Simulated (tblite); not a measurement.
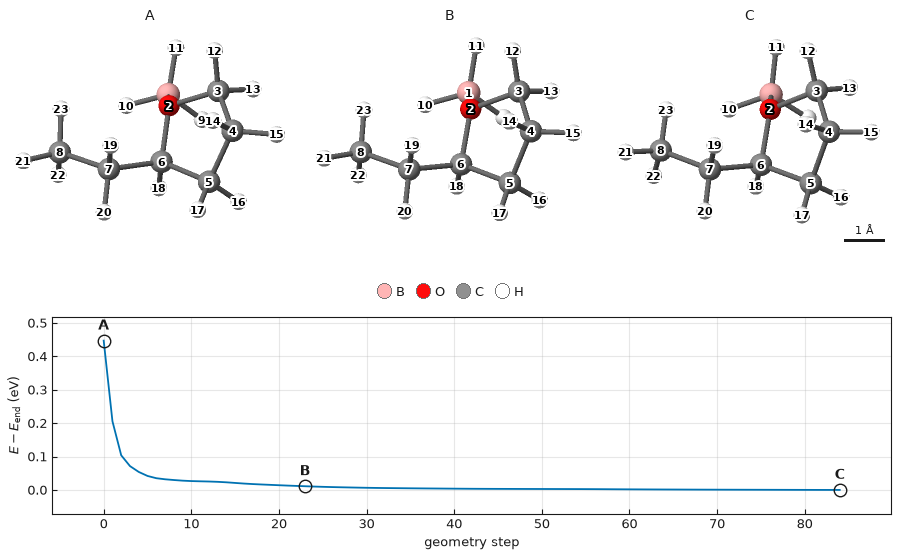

Frames of a relaxation of C6H15BO, marked on the history of the run. Style: ball-and-stick. Shown from a free direction.

All numbers below come from GFN2-xTB geometry optimisation, gas phase (tblite). 

### Describe the path.

The energy falls by 0.447 eV in 84 geometry steps. The atom that moves furthest after the best rigid fit is H21 (0.27 Å). Largest moves by element: H 0.27 Å, B 0.19 Å, O 0.11 Å, C 0.10 Å. Near-neighbour distances that change, for instance: B1–O2 1.505 → 1.640 Å, C3–H13 1.135 → 1.095 Å, C3–H12 1.117 → 1.092 Å, C3–C4 1.502 → 1.523 Å. Bond angles that change, for instance: O2–C6–H18 115.0° → 107.8°, O2–B1–H10 111.0° → 104.9°, H10–B1–H11 107.7° → 113.6°. The run took 0.59 s on 1 thread of Arm Neoverse V1 (shared host). From step 0 to 23: H15 moves most (0.17 Å), energy −0.436 eV. From step 23 to 84: H21 moves most (0.20 Å), energy −0.011 eV.

| step | E − E(0), eV |
| --- | --- |
| 0 | 0.0000 |
| 1 | -0.2414 |
| 2 | -0.3432 |
| 3 | -0.3755 |
| 4 | -0.3930 |
| 5 | -0.4050 |
| 6 | -0.4118 |
| 7 | -0.4150 |
| 8 | -0.4172 |
| 9 | -0.4191 |
| 10 | -0.4203 |
| 14 | -0.4240 |
| 18 | -0.4305 |
| 22 | -0.4349 |
| 26 | -0.4383 |
| 29 | -0.4400 |
| 33 | -0.4415 |
| 37 | -0.4424 |
| 41 | -0.4432 |
| 45 | -0.4437 |
| 49 | -0.4440 |
| 53 | -0.4443 |
| 57 | -0.4447 |
| 61 | -0.4452 |
| 65 | -0.4457 |
| 68 | -0.4460 |
| 72 | -0.4462 |
| 76 | -0.4465 |
| 80 | -0.4467 |
| 84 | -0.4469 |
